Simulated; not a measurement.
# Simulated STM of Au(311), part 2 of 3

Wanted: filled- and empty-state images of Au(311).

Plane-wave DFT, PBE, built-in PAW (the session's first sound run).

So far, work function, upper face (eV): step 2 (relaxation) 4.99.

### 3. Band densities for the images

This step: plane-wave DFT, PBE, built-in PAW; Tersoff-Hamann images.

In the Tersoff-Hamann model the current follows the density of the states between the Fermi level and the bias, at the tip's place. That density is a faint tail, so the mesh is dense, empty bands are added and converged tightly, and narrow windows give the spectrum.

The input, input.yaml:

```yaml
crystal:
  lattice:
    - [2.88499567, -1.5e-09, 0.0]
    - [-1.4424978325, 4.7842240808, 0.0]
    - [0.0, 0.0, 25.6111640011]
  atoms:
    - { symbol: Au, position: [0.81818182, 0.63636364, 0.3318865163] }
    - { symbol: Au, position: [0.09090909, 0.18181818, 0.3799189402] }
    - { symbol: Au, position: [0.3649942345, 0.7319530672, 0.43071471] }
    - { symbol: Au, position: [0.6349783529, 0.2719476705, 0.4820146253] }
    - { symbol: Au, position: [0.9037976347, 0.8089101665, 0.5318309423] }
    - { symbol: Au, position: [0.1734290693, 0.3487920279, 0.5817850625] }
    - { symbol: Au, position: [0.4525769976, 0.9078884943, 0.6366577085] }
    - { symbol: Au, position: [0.7238676442, 0.4523976788, 0.6785344672] }
kpoints:
  mp_grid: { grid: [22, 12, 1] }
hamiltonian:
  xc: pbe
scf:
  occupations: { method: fermi_dirac, width: 0.05 }
  convergence: { dr2_threshold: 1.0e-09 }
  n_extra_bands: 18
efield:
  axis: 3
  dipole_correction: true
  ramp_position: 0.97
  ramp_width: 0.06
output:
  band_densities:
    - { e_range: [-0.3, 0] }
    - { e_range: [-1.0, 0] }
    - { e_range: [-2.0, 0] }
    - { e_range: [0, 0.3] }
    - { e_range: [0, 1.0] }
    - { e_range: [0, 2.0] }
    - { e_range: [-2.0, -1.8] }
    - { e_range: [-1.8, -1.6] }
    - { e_range: [-1.6, -1.4] }
    - { e_range: [-1.4, -1.2] }
    - { e_range: [-1.2, -1.0] }
    - { e_range: [-1.0, -0.8] }
    - { e_range: [-0.8, -0.6] }
    - { e_range: [-0.6, -0.4] }
    - { e_range: [-0.4, -0.2] }
    - { e_range: [-0.2, 0.0] }
    - { e_range: [0.0, 0.2] }
    - { e_range: [0.2, 0.4] }
    - { e_range: [0.4, 0.6] }
    - { e_range: [0.6, 0.8] }
    - { e_range: [0.8, 1.0] }
    - { e_range: [1.0, 1.2] }
    - { e_range: [1.2, 1.4] }
    - { e_range: [1.4, 1.6] }
    - { e_range: [1.6, 1.8] }
    - { e_range: [1.8, 2.0] }
  band_residual_tolerance: 0.0001
  dos: { projected: true, e_range: [-5, 4] }
  write_potential: true
  write_density: true
  volumetric_format: npy
```

Run with:

```console
$ dft run input.yaml --threads 4 --pin off --max-ram 6144MiB --backend cpu --events-out ev --progress --plain --runs-dir out
```

Numbers of over 12 decimals in the logs are rounded to 6 here.

The log of the run:

```text
[...]
Crystal: 8 atoms, lattice volume = 353.497 Å³
Basis set: ecut = 420 eV, 6911 PW (Γ)
Bands: 94, of which v1, the nominal top of the filled ones, is band 76 counted from 1 (75 counted from 0)
Symmetry: 1 space group operations
[...]
k-points: 134 of 264 (time reversal used)
[...]
SCF iter   1: F=—  HF=-105193.122701 eV  |F-HF|=—  |Δ(HF+E_count)|=         —  Δρ=2.81e-3  dr2=4.72e-1  ethr=1.77e-3  p=0.001 e·Å  D=4.61e-4 V/Å  ΔV_dip=-0.01 eV  dr2_dipole=9.62e-5  V_vac-E_F(+/−)=4.60/4.61 eV  ⟨swp⟩=6.9  Hψ=52209  notcnv=0  defer=666
[...]
SCF iter   9: F=-105193.103956 eV  HF=-105193.103956 eV  |F-HF|=2.04e-9  |Δ(HF+E_count)|=   2.94e-9  Δρ=4.75e-7  dr2=8.15e-10  ethr=1.00e-12  p=0.000 e·Å  D=7.60e-5 V/Å  ΔV_dip=-0.00 eV  dr2_dipole=3.66e-12  V_vac-E_F(+/−)=5.01/5.01 eV  ⟨swp⟩=19.6  Hψ=68314  notcnv=0
SCF 1 converged in 9 iterations: F = -105193.103956 eV  dr2 = 8.15e-10
[...]
WARN: The output density's exchange-correlation potential varies sharply where the density is thin. Do not read a vacuum level from v_tot or v_xc, or from such a field of the output density. On a cell that repeats whose density bears no net charge and no dipole along the vacuum's axis use v_es (v_loc + v_h of the components); under efield.dipole_correction with no amplitude use v_es + v_field, which holds any externa [...]
SCF converged after 9 iterations
Free energy (F): -105193.103956 eV
[...]
Internal energy: -105193.083482 eV  (E = F + TS)
E sigma→0 (E₀):  -105193.093719 eV
Entropy (-TS):   -0.020474 eV (-2.559 meV/atom)
Fermi energy:    4.800267 eV
Dipole field:    D = 0.000078 V/Å  (p = 0.000152 e·Å, saw-weighted, corrected)
Work function:   Φ+ = 5.0067 eV   Φ− = 5.0087 eV
[...]
--- Band table (eV; the first three rows and the last of 134) ---
  k-point 0: bands = [... 72 lower, 2.9590, 3.0181, 3.0666, 3.4145, 4.9019, 5.2790, 6.6237, 7.1231, ... 14 higher]
  k-point 1: bands = [... 72 lower, 2.9551, 3.0356, 3.0773, 3.4171, 4.6040, 5.1249, 6.0971, 7.1257, ... 14 higher]
  k-point 2: bands = [... 72 lower, 2.9524, 3.0831, 3.1046, 3.4219, 3.8508, 5.0803, 5.3277, 6.7265, ... 14 higher]
  k-point 133: bands = [... 72 lower, 4.6995, 5.0412, 5.2696, 5.7297, 6.5544, 6.8946, 7.4052, 7.9084, ... 14 higher]
--- Band densities, each state counted as filled ---
  window                                       electrons  max residual (eV)  cut levels
  e_range: [-0.3, 0]                            0.621212             4.1e-6           0
  e_range: [-1, 0]                              2.348485             4.1e-6           0
  e_range: [-2, 0]                             11.810606             4.1e-6           0
  e_range: [0, 0.3]                             0.643939             1.7e-5           0
  e_range: [0, 1]                               2.590909             3.3e-5           0
  e_range: [0, 2]                               5.204545             3.4e-5           0
  e_range: [-2, -1.8]                           4.325758             2.6e-6           0
  e_range: [-1.8, -1.6]                         2.924242             2.3e-6           0
  e_range: [-1.6, -1.4]                         1.022727             3.0e-6           0
  e_range: [-1.4, -1.2]                         0.659091             2.8e-6           0
  e_range: [-1.2, -1]                           0.530303             2.1e-6           0
  e_range: [-1, -0.8]                           0.500000             2.0e-6           0
  e_range: [-0.8, -0.6]                         0.515152             2.6e-6           0
  e_range: [-0.6, -0.4]                         0.333333             2.9e-6           0
  e_range: [-0.4, -0.2]                         0.545455             3.0e-6           0
  e_range: [-0.2, 0]                            0.454545             4.1e-6           0
  e_range: [0, 0.2]                             0.462121             1.7e-5           0
  e_range: [0.2, 0.4]                           0.424242             2.3e-5           0
  e_range: [0.4, 0.6]                           0.719697             3.3e-5           0
  e_range: [0.6, 0.8]                           0.469697             3.2e-5           0
  e_range: [0.8, 1]                             0.515152             3.2e-5           0
  e_range: [1, 1.2]                             0.515152             3.4e-5           0
  e_range: [1.2, 1.4]                           0.507576             2.9e-5           0
  e_range: [1.4, 1.6]                           0.469697             3.1e-5           0
  e_range: [1.6, 1.8]                           0.560606             1.7e-5           0
  e_range: [1.8, 2]                             0.560606             2.8e-5           0
```

Run time: 3.6 min. Hardware: 4 threads of Arm Neoverse V1, shared host; peak memory 4.1 GiB; 14 min of CPU time.

Reading the cycles: dr2 is the Hartree energy of the density residual (eV), the measure of convergence; HF is the Harris–Foulkes estimate of the energy, which meets the free energy F at convergence.

Numbers from this step:

```
energy at zero smearing   : -105193.0937 eV
work function, upper face : 5.007 eV
dipole along the normal   : 1.52e-4 e·Å
decay constant at -0.3 V  : 1.285 Å⁻¹
decay constant at -1 V    : 1.290 Å⁻¹
decay constant at -2 V    : 1.321 Å⁻¹
decay constant at +0.3 V  : 1.180 Å⁻¹
decay constant at +1 V    : 1.112 Å⁻¹
decay constant at +2 V    : 1.092 Å⁻¹
```

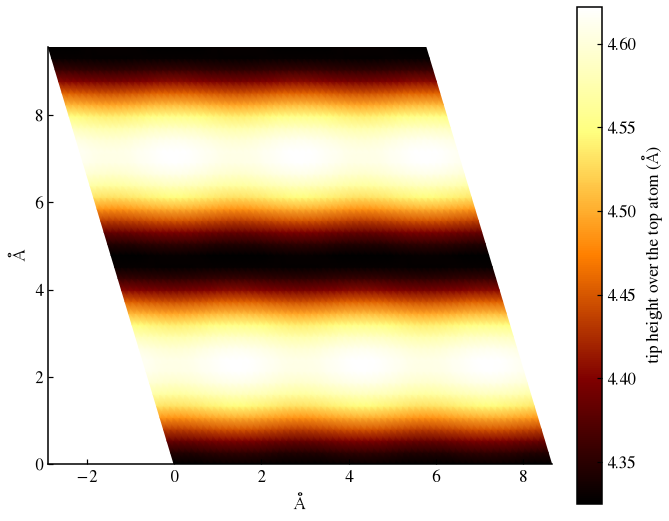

Tip height over the top atom over a1 and a2. Constant current at the density 1.198e-06 e/Å^3, sample bias +0.3 V. The cell is repeated, with its origin at the lower left corner.

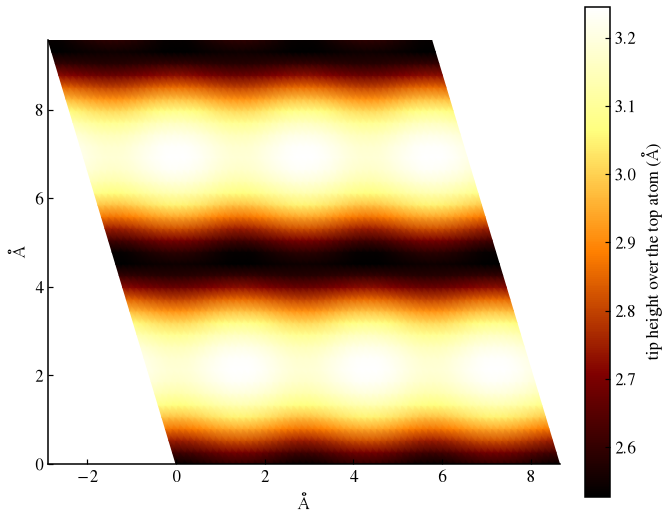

Tip height over the top atom over a1 and a2. Constant current at the density 6.374e-04 e/Å^3, sample bias +2 V. The cell is repeated, with its origin at the lower left corner.

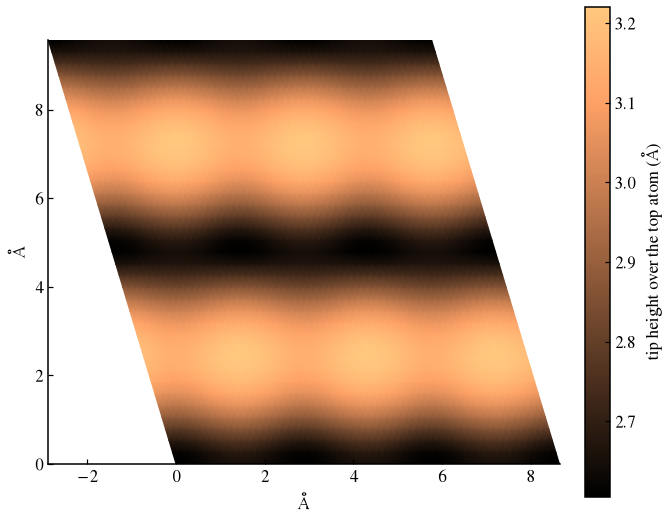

Tip height over the top atom over a1 and a2. Constant current at the density 2.489e-05 e/Å^3, sample bias -0.3 V. The cell is repeated, with its origin at the lower left corner.

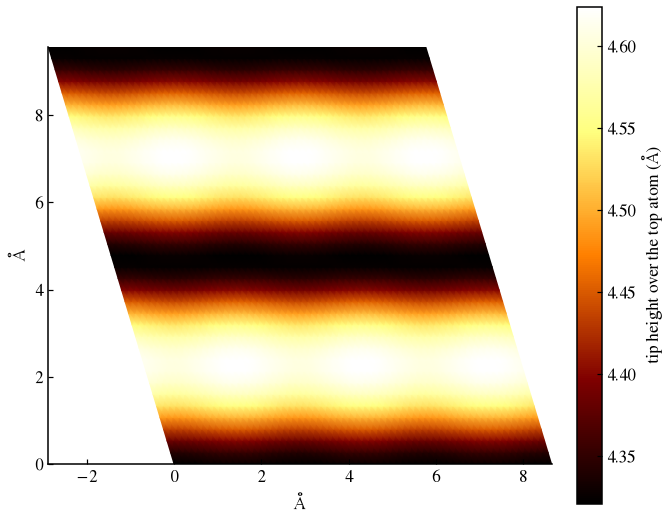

Tip height over the top atom over a1 and a2. Constant current at the density 2.024e-06 e/Å^3, sample bias -1 V. The cell is repeated, with its origin at the lower left corner.

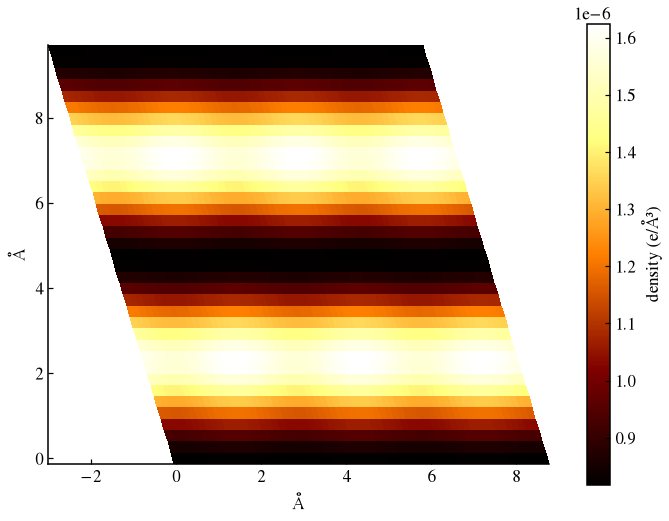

Density over a1 and a2. Constant height 4.5 Å over the top atom, sample bias +0.3 V. The cell is repeated, with its origin at the lower left corner.

The local density of states 4 A over the top atom by energy, zero at the Fermi level; values in e/(Å³ eV):

```
energy (eV)  mean over the cell  over Au (atom 8)
      -1.90              7.5e-6            1.4e-5
      -1.70              3.9e-6            6.2e-6
      -1.50              2.6e-6            4.1e-6
      -1.30              1.3e-5            1.9e-5
      -1.10              8.0e-6            1.2e-5
      -0.90              9.2e-6            1.4e-5
      -0.70              6.6e-6            1.0e-5
      -0.50              5.2e-6            7.9e-6
      -0.30              8.1e-6            1.2e-5
      -0.10              8.1e-6            1.2e-5
       0.10              1.3e-5            1.8e-5
       0.30              2.4e-5            3.4e-5
       0.50              5.0e-5            7.0e-5
       0.70              3.0e-5            4.2e-5
       0.90              4.0e-5            5.7e-5
       1.10              3.2e-5            4.4e-5
       1.30              4.7e-5            7.4e-5
       1.50              4.5e-5            7.2e-5
       1.70              4.2e-5            6.9e-5
       1.90              4.7e-5            7.5e-5
```

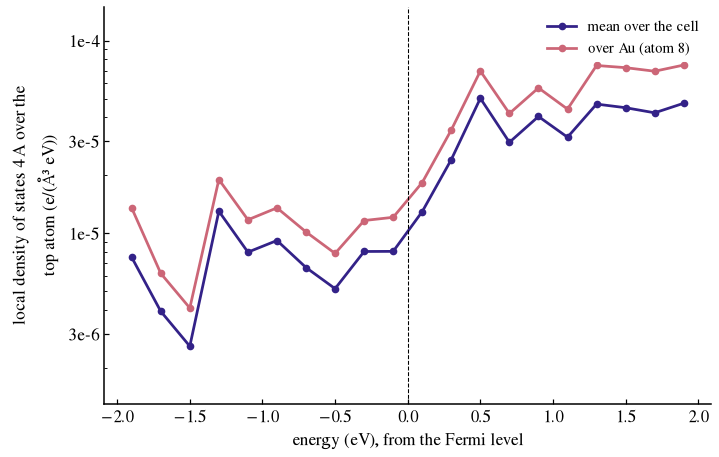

Local density of states 4 A over the top atom against energy.

States from -1 to 0 eV. The planar mean of the window's density by height over the top atom:

```
height over the top atom (Å)  planar mean of the window's density (e/Å³)
                        1.50                                     0.00326
                        1.75                                     0.00190
                        2.00                                     0.00107
                        2.25                                      5.9e-4
                        2.50                                      3.3e-4
                        2.75                                      1.8e-4
                        3.00                                      9.5e-5
                        3.25                                      5.1e-5
                        3.50                                      2.7e-5
                        3.75                                      1.4e-5
                        4.00                                      7.4e-6
                        4.25                                      3.9e-6
                        4.50                                      2.0e-6
                        4.75                                      1.1e-6
                        5.00                                      5.5e-7
                        5.25                                      2.8e-7
                        5.50                                      1.5e-7
                        5.75                                      7.7e-8
                        6.00                                      4.0e-8
                        6.25                                      2.1e-8
                        6.50                                      1.1e-8
                        6.75                                      5.6e-9
```

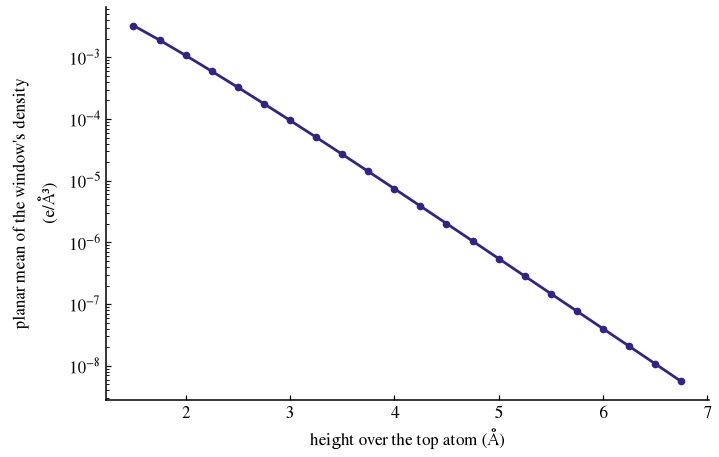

Planar mean of the window's density, plotted against height over the top atom.

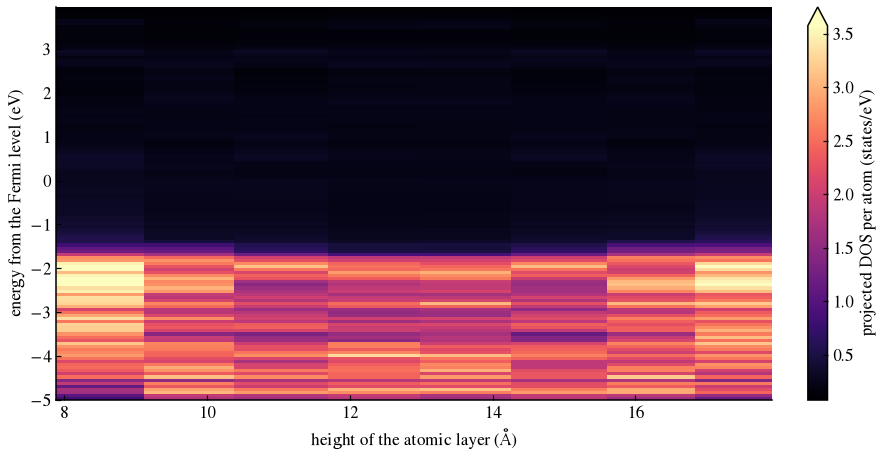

Projected DOS per atom over height of the atomic layer and energy from the Fermi level. Layers: Au Au Au Au Au Au Au Au from below.

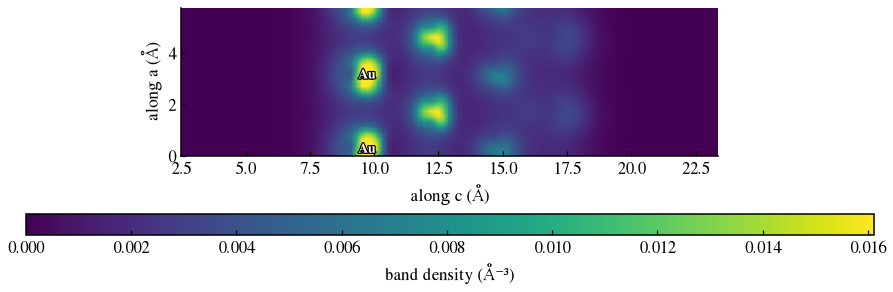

Band density in the ca plane at fractional y = 0.182, with atoms of Au within 0.2 Å of it. The far vacuum is left out of the map.

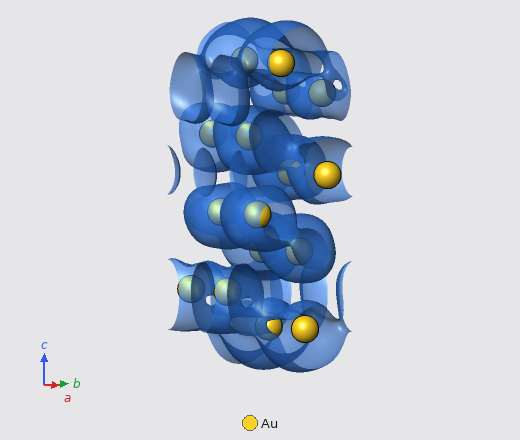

Surface of band density = 0.0029 Å⁻³, which holds about 70 % of the integral of its size. 2×1×1 cells are drawn.

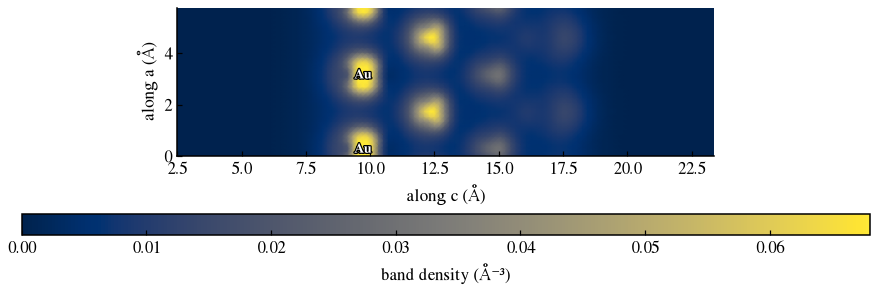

Band density in the ca plane at fractional y = 0.182, with atoms of Au within 0.2 Å of it. The far vacuum is left out of the map.

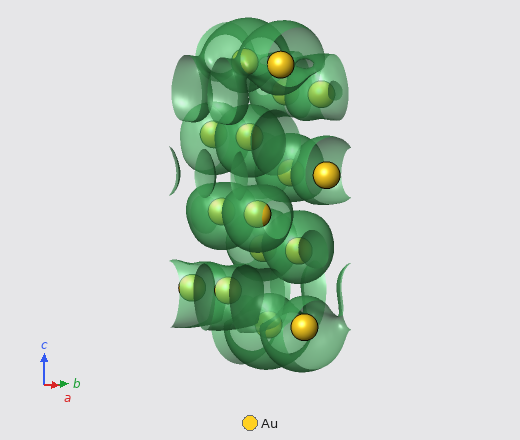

Surface of band density = 0.01 Å⁻³, which holds about 70 % of the integral of its size. 2×1×1 cells are drawn.

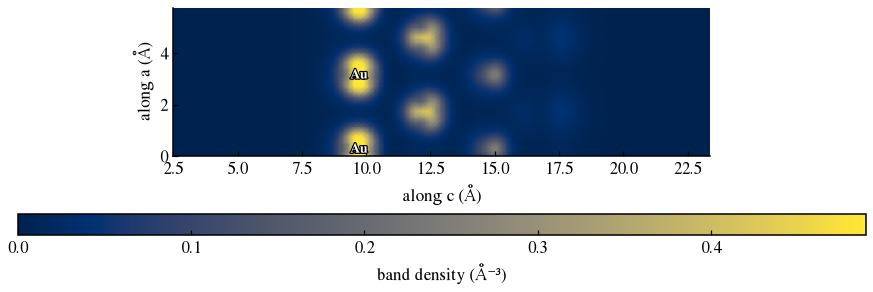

Band density in the ca plane at fractional y = 0.182, with atoms of Au within 0.2 Å of it. The far vacuum is left out of the map.

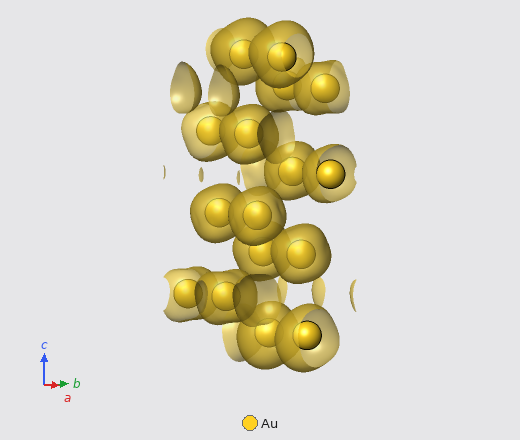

Surface of band density = 0.099 Å⁻³, which holds about 70 % of the integral of its size. 2×1×1 cells are drawn.

By hand: a state at energy E under a flat barrier decays with κ = 0.512 √(barrier in eV) Å⁻¹. For the window at +0.3 V the mean barrier is 5.01 − (+0.15) = 4.86 eV, so κ = 1.13 Å⁻¹ for states at the zone centre; the fit gives 1.18 Å⁻¹. It is larger, as for states with momentum along the surface, which decay faster.

Over the biases and setpoints the corrugation runs from 0.28 to 0.73 Å.

(Part 2 of 3 ends here.)

[Logs are printed without paths, hosts, clocks, repeated set-up lines and the standing remarks that a program may print on its own settings, such as how far it seeks lower states.]

[Hosts, paths, dates, database ids (printed as entryN), source tags and the programs' standing remarks are cut or masked in the printed files.]
